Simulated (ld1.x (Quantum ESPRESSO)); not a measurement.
# Er: generating and testing a TM potential

Task: generate the file, and judge it by its errors in other configurations, its logarithmic derivatives, its ghosts and its cutoff.

Program: ld1.x (Quantum ESPRESSO) 7.5. Reference atom: PBE, scalar-relativistic, spherical and spin-unpolarised. All values are calculated.

### Step 1. Starting point

Typed settings, in words:

```json
{"element": "erbium (Er, Z = 68)", "type": "norm-conserving Troullier–Martins (Kleinman–Bylander form)", "frozen core": "[Xe]", "valence charge": "14", "reference configuration": "4f11 5d1 6s2 6p0", "partial waves": "6s (bound): rc 3.20 bohr; 5d (bound): rc 2.40 bohr; 4f (bound): rc 1.05 bohr; 6p (bound, empty): rc 3.80 bohr", "local potential": "the p channel", "core correction": "not asked for"}
```

The nodes and maxima of the atom's own shells, from an earlier all-electron run, set the scale for the radii.

All-electron outer shells of the reference configuration (PBE, scalar-relativistic, ld1.x):

| shell | level (eV) | outermost node (bohr) | outermost maximum (bohr) |
| --- | --- | --- | --- |
| 5s | -56.02 | 0.60 | 1.10 |
| 5p | -29.76 | 0.65 | 1.26 |
| 4f | -9.48 | – | 0.51 |
| 6s | -4.41 | 1.49 | 3.22 |
| 5d | -2.09 | 0.73 | 1.88 |
| 6p | -1.33 | 1.81 | 4.40 |

### Step 2. The generation run

File Er.in:

```
 &input
   title='Er', zed=68., rel=1, dft='PBE', iswitch=3,
   config='[Xe] 4f11 5d1 6s2 6p0',
   nld=4, rlderiv=4.10, eminld=-3.0, emaxld=5.0, deld=0.02
 /
 &inputp
   pseudotype=2, tm=.true., lloc=1,
   nlcc=.false.,
   file_pseudopw='Er.UPF', file_wfcaegen='ae.wfc', file_wfcncgen='nc.wfc', file_beta='beta', file_chi='chi'
 /
4
6S  1  0   2.00   0.00  3.20  3.20  0.0
5D  3  2   1.00   0.00  2.40  2.40  0.0
4F  4  3  11.00   0.00  1.05  1.05  0.0
6P  2  1   0.00   0.00  3.80  3.80  0.0
 &test
   configts(1)='4f11 5d1 6s2 6p0'
 /
```

Started as:

```
ld1.x < Er.in > Er.out
```

The output, Er.out (without the banner and most projector matrices):

```text
     Program LD1 v.7.5
     --------------------------- All-electron run ----------------------------

     Er
     scalar relativistic calculation

     atomic number is 68.00
     dft =PBE   lsd =0 sic =0 latt =0  beta=0.20 tr2=1.0E-14
     Exchange-correlation= PBE
                           (   1   4   3   4   0   0   0)
     mesh =1267 r(mesh) = 100.03222 a.u. xmin = -7.00 dx = 0.01250
     1 Ry =  13.60569312 eV, c = 137.03599908

     n l     nl                  e(Ry)          e(Ha)          e(eV)
     1 0     1S 1( 2.00)     -4217.6311     -2108.8155    -57383.7939
     2 0     2S 1( 2.00)      -708.9830      -354.4915     -9646.2045
     2 1     2P 1( 6.00)      -627.0640      -313.5320     -8531.6405
     3 0     3S 1( 2.00)      -159.3190       -79.6595     -2167.6453
     3 1     3P 1( 6.00)      -134.4052       -67.2026     -1828.6764
     4 0     4S 1( 2.00)       -31.8718       -15.9359      -433.6385
     4 1     4P 1( 6.00)       -23.6704       -11.8352      -322.0528
     3 2     3D 1(10.00)      -103.2405       -51.6202     -1404.6580
     5 0     5S 1( 2.00)        -4.1173        -2.0586       -56.0186
     5 1     5P 1( 6.00)        -2.1872        -1.0936       -29.7584
     4 2     4D 1(10.00)       -12.6878        -6.3439      -172.6261
     4 3     4F 1(11.00)        -0.6969        -0.3485        -9.4823
     5 2     5D 1( 1.00)        -0.1533        -0.0766        -2.0856
     6 0     6S 1( 2.00)        -0.3244        -0.1622        -4.4132
     6 1     6P 1( 0.00)        -0.0980        -0.0490        -1.3338

     final scf error:  5.2E-15 reached in  25 iterations

     Etot =  -26172.393787 Ry,  -13086.196893 Ha, -356093.558156 eV

     Ekin =   28379.560305 Ry,   14189.780153 Ha,  386123.588478 eV
     Encl =  -64204.886978 Ry,  -32102.443489 Ha, -873551.989218 eV
     Eh   =   10207.421299 Ry,    5103.710649 Ha,  138879.041770 eV
     Exc  =    -554.488413 Ry,    -277.244206 Ha,   -7544.199187 eV

     normalization and overlap integrals

     s(1S/1S) =  1.000000  <r> =   0.0204  <r2> =    0.0006  r(max) =   0.0128
     s(2S/2S) =  1.000000  <r> =   0.0865  <r2> =    0.0088  r(max) =   0.0728
     s(2P/2P) =  1.000000  <r> =   0.0767  <r2> =    0.0072  r(max) =   0.0596
     s(3S/3S) =  1.000000  <r> =   0.2253  <r2> =    0.0580  r(max) =   0.2081
     s(3P/3P) =  1.000000  <r> =   0.2245  <r2> =    0.0584  r(max) =   0.2030
     s(4S/4S) =  1.000000  <r> =   0.5076  <r2> =    0.2909  r(max) =   0.4750
     s(4P/4P) =  1.000000  <r> =   0.5383  <r2> =    0.3297  r(max) =   0.4931
     s(3D/3D) =  1.000000  <r> =   0.2038  <r2> =    0.0487  r(max) =   0.1662
     s(5S/5S) =  1.000000  <r> =   1.2355  <r2> =    1.7187  r(max) =   1.0975
     s(5P/5P) =  1.000000  <r> =   1.4604  <r2> =    2.4290  r(max) =   1.2592
     s(4D/4D) =  1.000000  <r> =   0.5819  <r2> =    0.3930  r(max) =   0.5120
     s(4F/4F) =  1.000000  <r> =   0.7765  <r2> =    0.8000  r(max) =   0.5056
     s(5D/5D) =  1.000000  <r> =   2.8729  <r2> =   10.4569  r(max) =   1.8785
     s(6S/6S) =  1.000000  <r> =   3.7875  <r2> =   16.3532  r(max) =   3.2155
     s(6P/6P) =  1.000000  <r> =   5.4935  <r2> =   35.0406  r(max) =   4.3951

     ------------------------ End of All-electron run ------------------------

     --------------------- Generating NC pseudopotential ---------------------

      Generating local pot.: lloc=1, matching radius rcloc =   3.8000

      Wfc   6S  rcut= 3.176  Using Troullier-Martins method

      Wfc   5D  rcut= 2.412  Using Troullier-Martins method

      Wfc   4F  rcut= 1.057  Using Troullier-Martins method

     ------------------- End of pseudopotential generation -------------------

     [... the all-electron block is printed once more ...]


     Computing logarithmic derivative in   4.10318
     Computing logarithmic derivative in   4.10318
     Computing the partial wave expansion
     R is outside the sphere for l=    0 j= 0.00
       no projector for channel:   1
     R is outside the sphere for l=    2 j= 0.00
     R is outside the sphere for l=    3 j= 0.00

     ---------------------- Testing the pseudopotential ----------------------

     Er
     scalar relativistic calculation

     atomic number is 68.00   valence charge is 14.00
     dft =PBE   lsd =0 sic =0 latt =0  beta=0.20 tr2=1.0E-14
     mesh =1267 r(mesh) = 100.03222 xmin = -7.00 dx = 0.01250

     n l     nl             e AE (Ry)        e PS (Ry)    De AE-PS (Ry)
     4 3     4F   1(11.00)       -0.69693       -0.69690       -0.00003
     3 2     5D   1( 1.00)       -0.15329       -0.15329       -0.00000
     1 0     6S   1( 2.00)       -0.32436       -0.32436        0.00000
     2 1     6P   1( 0.00)       -0.09803       -0.09803        0.00000

     eps = 1.4E-15  iter = 26

     Etot =  -26172.393787 Ry,  -13086.196893 Ha, -356093.558156 eV
     Etotps =  -167.500503 Ry,     -83.750252 Ha,   -2278.960445 eV

     Ekin =     430.372997 Ry,     215.186498 Ha,    5855.522922 eV
     Encl =    -300.106780 Ry,    -150.053390 Ha,   -4083.160759 eV
     Ehrt =     166.013933 Ry,      83.006966 Ha,    2258.734625 eV
     Ecxc =     -23.623462 Ry,     -11.811731 Ha,    -321.413568 eV
     Epseu=    -440.157191 Ry,    -220.078595 Ha,   -5988.643664 eV

     ---------------------- End of pseudopotential test ----------------------
```

Run time: 2.4 s. Hardware: 1 thread of Neoverse-V1, shared host. This counts the later configuration tests of the new file too.

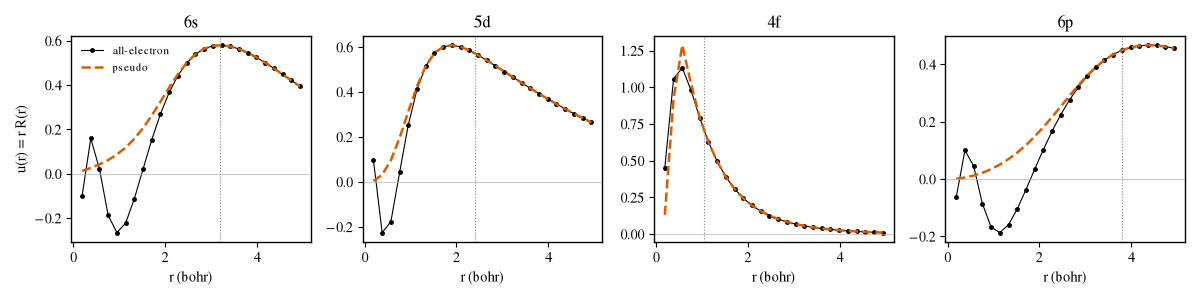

Bound waves of the atom and their pseudo partners (6s, 5d, 4f, 6p), with the matching radii dotted. The curves join 26 sampled radii, too few to resolve the innermost nodes.

### Step 3. Configuration tests

File Er.test.in:

```
 &input
   title='Er', zed=68., rel=1, dft='PBE', iswitch=2,
   config='[Xe] 4f11 5d1 6s2 6p0'
 /
 &test
   file_pseudo='Er.UPF', nconf=8,
   configts(1)='4f11 5d1 6s2 6p0',
   configts(2)='4f12 5d0 6s2 6p0',
   configts(3)='4f12 5d0 6s1 6p0',
   configts(4)='4f12 5d0 6s0 6p0',
   configts(5)='4f11 5d0 6s0 6p0',
   configts(6)='4f12 5d0.5 6s1.5 6p0',
   configts(7)='4f12 5d0 6s0 6p2',
   configts(8)='4f11 5d0 6s2 6p0'
 /
```

Started as:

```
ld1.x < Er.test.in > Er.test.out
```

Er.test.out, the pseudopotential blocks, each with the warnings that came before it:

```text
     BEWARE! Errors in PS-KS equations
     ---------------------- Testing the pseudopotential ----------------------

     Er
     scalar relativistic calculation

     atomic number is 68.00   valence charge is 14.00
     dft =PBE   lsd =0 sic =0 latt =0  beta=0.20 tr2=1.0E-14
     mesh =1267 r(mesh) = 100.03222 xmin = -7.00 dx = 0.01250

     n l     nl             e AE (Ry)        e PS (Ry)    De AE-PS (Ry)
     4 3     4F   1(11.00)       -0.69693       -0.69690       -0.00003
     3 2     5D   1( 1.00)       -0.15329       -0.15329       -0.00000
     1 0     6S   1( 2.00)       -0.32436       -0.32436        0.00000
     2 1     6P   1( 0.00)       -0.09803       -0.09803        0.00000

     eps = 2.8E-15  iter = 25

     Etot =  -26172.393787 Ry,  -13086.196893 Ha, -356093.558156 eV
     Etotps =  -167.500503 Ry,     -83.750251 Ha,   -2278.960437 eV

     Ekin =     430.372995 Ry,     215.186497 Ha,    5855.522894 eV
     Encl =    -300.106781 Ry,    -150.053390 Ha,   -4083.160762 eV
     Ehrt =     166.013933 Ry,      83.006967 Ha,    2258.734629 eV
     Ecxc =     -23.623462 Ry,     -11.811731 Ha,    -321.413569 eV
     Epseu=    -440.157188 Ry,    -220.078594 Ha,   -5988.643630 eV

     ---------------------- End of pseudopotential test ----------------------

     BEWARE! Errors in PS-KS equations
     Warning: n=1, l=0 expected 0 nodes, found 1
     Warning: n=3, l=2 expected 0 nodes, found 3
     Warning: n=4, l=3 expected 0 nodes, found 1
     ---------------------- Testing the pseudopotential ----------------------

     Er
     [...]
     n l     nl             e AE (Ry)        e PS (Ry)    De AE-PS (Ry)
     4 3     4F   1(12.00)       -0.23043       -0.02074       -0.20969  !
     3 2     5D   1( 0.00)       -0.06717       -0.06717        0.00000
     1 0     6S   1( 2.00)       -0.28155       -0.36110        0.07955  !
     2 1     6P   1( 0.00)       -0.08328       -0.02498       -0.05830  !

     eps = 7.6E-15  iter = 15

     Etot =  -26172.745710 Ry,  -13086.372855 Ha, -356098.346315 eV
     Etotps =    -0.971064 Ry,      -0.485532 Ha,     -13.211993 eV
     dEtot_ae =      -0.351923 Ry
     dEtot_ps =     166.529439 Ry,   Delta E=    -166.881362 Ry

     [...]
     ---------------------- End of pseudopotential test ----------------------

     ---------------------- Testing the pseudopotential ----------------------

     Er
     [...]
     n l     nl             e AE (Ry)        e PS (Ry)    De AE-PS (Ry)
     4 3     4F   1(12.00)       -0.71428       -0.46218       -0.25210  !
     3 2     5D   1( 0.00)       -0.48993       -0.46233       -0.02760  !
     1 0     6S   1( 1.00)       -0.66574       -0.66608        0.00034
     2 1     6P   1( 0.00)       -0.40271       -0.41087        0.00816  !

     eps = 8.9E-15  iter = 24

     Etot =  -26172.276656 Ry,  -13086.138328 Ha, -356091.964506 eV
     Etotps =  -167.256989 Ry,     -83.628494 Ha,   -2275.647261 eV
     dEtot_ae =       0.117131 Ry
     dEtot_ps =       0.243514 Ry,   Delta E=      -0.126383 Ry

     [...]
     ---------------------- End of pseudopotential test ----------------------

     ---------------------- Testing the pseudopotential ----------------------

     Er
     [...]
     n l     nl             e AE (Ry)        e PS (Ry)    De AE-PS (Ry)
     4 3     4F   1(12.00)       -1.28158       -0.99221       -0.28937  !
     3 2     5D   1( 0.00)       -0.99065       -0.92903       -0.06162  !
     1 0     6S   1( 0.00)       -1.09388       -1.05723       -0.03665  !
     2 1     6P   1( 0.00)       -0.75666       -0.74092       -0.01574  !

     eps = 5.0E-16  iter = 10

     Etot =  -26171.398004 Ry,  -13085.699002 Ha, -356080.009848 eV
     Etotps =  -166.395398 Ry,     -83.197699 Ha,   -2263.924719 eV
     dEtot_ae =       0.995782 Ry
     dEtot_ps =       1.105105 Ry,   Delta E=      -0.109323 Ry

     [...]
     ---------------------- End of pseudopotential test ----------------------

     ---------------------- Testing the pseudopotential ----------------------

     Er
     [...]
     n l     nl             e AE (Ry)        e PS (Ry)    De AE-PS (Ry)
     4 3     4F   1(11.00)       -2.60479       -2.64743        0.04264  !
     3 2     5D   1( 0.00)       -1.83607       -1.80053       -0.03554  !
     1 0     6S   1( 0.00)       -1.74015       -1.69006       -0.05009  !
     2 1     6P   1( 0.00)       -1.30360       -1.25176       -0.05185  !

     eps = 1.0E-15  iter =  7

     Etot =  -26169.471292 Ry,  -13084.735646 Ha, -356053.795591 eV
     Etotps =  -164.609788 Ry,     -82.304894 Ha,   -2239.630263 eV
     dEtot_ae =       2.922495 Ry
     dEtot_ps =       2.890714 Ry,   Delta E=       0.031780 Ry

     [...]
     ---------------------- End of pseudopotential test ----------------------

     BEWARE! Errors in PS-KS equations
     ---------------------- Testing the pseudopotential ----------------------

     Er
     [...]
     n l     nl             e AE (Ry)        e PS (Ry)    De AE-PS (Ry)
     4 3     4F   1(12.00)       -0.20850       -0.01877       -0.18974  !
     3 2     5D   1( 0.50)       -0.05991       -0.01029       -0.04962  !
     1 0     6S   1( 1.50)       -0.27684       -0.27240       -0.00444
     2 1     6P   1( 0.00)       -0.08448       -0.02535       -0.05914  !

     eps = 9.5E-28  iter =  7

     Etot =  -26172.637897 Ry,  -13086.318949 Ha, -356096.879448 eV
     Etotps =    -0.638927 Ry,      -0.319464 Ha,      -8.693048 eV
     dEtot_ae =      -0.244110 Ry
     dEtot_ps =     166.861575 Ry,   Delta E=    -167.105686 Ry

     [...]
     ---------------------- End of pseudopotential test ----------------------

     ---------------------- Testing the pseudopotential ----------------------

     Er
     [...]
     n l     nl             e AE (Ry)        e PS (Ry)    De AE-PS (Ry)
     4 3     4F   1(12.00)       -0.44195       -0.19334       -0.24861  !
     3 2     5D   1( 0.00)       -0.21525       -0.18340       -0.03185  !
     1 0     6S   1( 0.00)       -0.39589       -0.38871       -0.00718  !
     2 1     6P   1( 2.00)       -0.17079       -0.17275        0.00195

     eps = 5.7E-15  iter = 15

     Etot =  -26172.321736 Ry,  -13086.160868 Ha, -356092.577850 eV
     Etotps =  -167.315833 Ry,     -83.657917 Ha,   -2276.447884 eV
     dEtot_ae =       0.072051 Ry
     dEtot_ps =       0.184669 Ry,   Delta E=      -0.112618 Ry

     [...]
     ---------------------- End of pseudopotential test ----------------------

     ---------------------- Testing the pseudopotential ----------------------

     Er
     [...]
     n l     nl             e AE (Ry)        e PS (Ry)    De AE-PS (Ry)
     4 3     4F   1(11.00)       -1.34455       -1.37637        0.03182  !
     3 2     5D   1( 0.00)       -0.70036       -0.69532       -0.00504  !
     1 0     6S   1( 2.00)       -0.78546       -0.78372       -0.00175
     2 1     6P   1( 0.00)       -0.47691       -0.47479       -0.00211

     eps = 2.8E-15  iter = 28

     Etot =  -26171.980884 Ry,  -13085.990442 Ha, -356087.940333 eV
     Etotps =  -167.088819 Ry,     -83.544410 Ha,   -2273.359202 eV
     dEtot_ae =       0.412902 Ry
     dEtot_ps =       0.411683 Ry,   Delta E=       0.001219 Ry

     [...]
     ---------------------- End of pseudopotential test ----------------------
```

2 tests gave no usable energy difference (4f12 5d0 6s2 6p0; 4f12 5d0.5 6s1.5 6p0).

The tests as a table, with energies relative to 4f11 5d1 6s2 6p0.

```csv
valence configuration,charge,ΔE all-electron (eV),error AE − PS (meV)
4f12 5d0 6s1 6p0,+1,1.594,-1720
4f12 5d0 6s0 6p0,+2,13.548,-1487
4f11 5d0 6s0 6p0,+3,39.763,+432
4f12 5d0 6s0 6p2,0,0.980,-1532
4f11 5d0 6s2 6p0,+1,5.618,+17
```

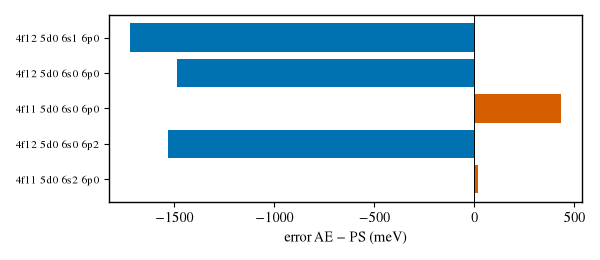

Error of the potential in each test configuration.

### Step 4. Logarithmic derivatives

Taken from the files of the generation run. The phase is arctan(r·u′/u) with u = r·R, unwrapped, with energies in Ry. A pole is an energy at which the radial function vanishes at the test radius. The pseudo phase is shifted by a multiple of π to meet the all-electron one at the reference energy. Levels narrower than the energy grid can be missing from the poles. The last column is the largest difference on the grid between −1 and +1 Ry.

| channel | radius (bohr) | reference (Ry) | poles AE | poles PS | window around the reference with phases within 0.05 rad (Ry) | largest difference near zero (rad) |
| --- | --- | --- | --- | --- | --- | --- |
| s | 4.10 | -0.32 | 0.24, 3.62 | 0.22, 1.90 | below 0.7 | 0.076 |
| p | 4.10 | -0.10 | -2.19, 0.95, 4.58 | 0.87, 3.40 | -2.1 to 1.3 | 0.020 |
| d | 4.10 | -0.15 | 0.02, 2.33 | 0.03, 3.08 | below 0.4 | 0.398 |
| f | 4.10 | -0.70 | -0.69, 1.74, 4.54 | -0.69, 2.55 | below 0.2 | 0.939 |

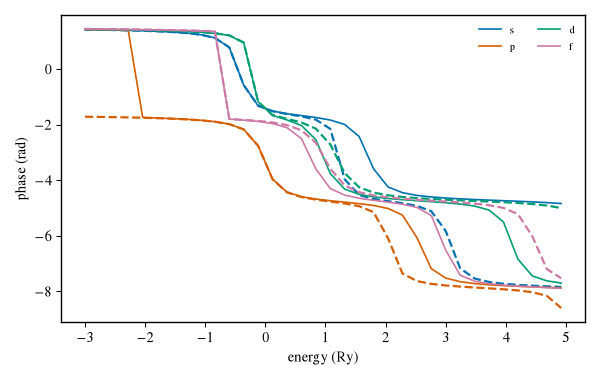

Phases by channel: all-electron solid, pseudo dashed.

### Step 5. Cutoff and ghost test in a Bessel basis

A separate test, outside the generator: the pseudo-atom's Hamiltonian at the reference potential is diagonalised in spherical Bessel functions j_l(qr) that vanish at 20 bohr, with q² up to the cutoff.

All-electron valence levels (Ry): 6s -0.3244, 5d -0.1533, 4f -0.6969, 6p -0.0980. The lowest levels of each channel (Ry) by cutoff; the last column sums, over occupied levels, occupation times the distance from the level at 400 Ry. A positive value at high cutoff is not a bound level.

```
cutoff (Ry)     s #1     d #1     f #1     p #1  Σ f·Δε (mRy)
          8  -0.3231  -0.0451   0.0973  -0.0980        8841.8
         18  -0.3243  -0.1505   0.0973  -0.0980        8734.0
         35  -0.3244  -0.1533   0.0973  -0.0980        8731.2
         55  -0.3244  -0.1533   0.0973  -0.0980        8731.1
         90  -0.3244  -0.1533   0.0973  -0.0980        8731.0
        140  -0.3244  -0.1533   0.0973  -0.0980        8731.0
        230  -0.3244  -0.1533  -0.6056  -0.0980         998.7
        400  -0.3244  -0.1533  -0.6964  -0.0980           0.0
```

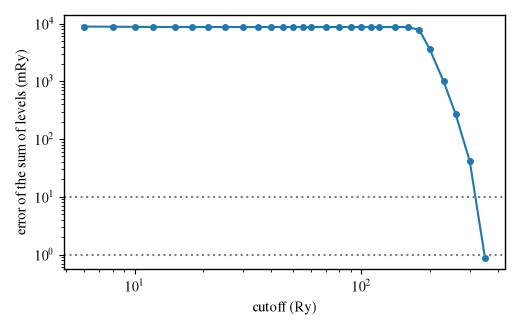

Occupation-weighted error of the valence levels against the cutoff; the dotted lines mark 10 and 1 mRy.

The sum stays within 10 mRy only somewhere over 300 Ry and within 1 mRy only somewhere over 300 Ry. The sum leaves out empty levels, which can need more. Ghost test: no level below the all-electron spectrum of its channel (s, d, f, p tested).

### Step 6. Outcome

```
                                                quantity                                               value
               cutoffs for 10 and 1 mRy, occupied levels                         over 300 Ry and over 300 Ry
                                            bound ghosts                                          none found
                            largest test error (AE − PS)  -1720 meV, for 4f12 5d0 6s1 6p0 (2 tests unsolved)
largest phase difference near zero energy, channels read                                           0.939 rad
```

What this shows: The worst unpolarised test, 4f12 5d0 6s1 6p0, is off by 1720 meV on 1.6 eV; by total energies transferability rates as poor. Of the tests 2 gave no usable energy difference, which is a warning in itself. The potential is very hard: the looser tolerance needs over 300 Ry. The slowest occupied level is 4f: taken alone it needs over 300 Ry to come within 1 mRy, against 21 Ry for 5d. No bound ghost shows below the valence levels. Near zero energy the largest phase difference among the channels read is 0.94 rad, in the f channel. In the s channel the atom's pole at 3.62 Ry sits lower, at 1.90 Ry, in the pseudo curve. All of this concerns the isolated atom, not yet a solid.
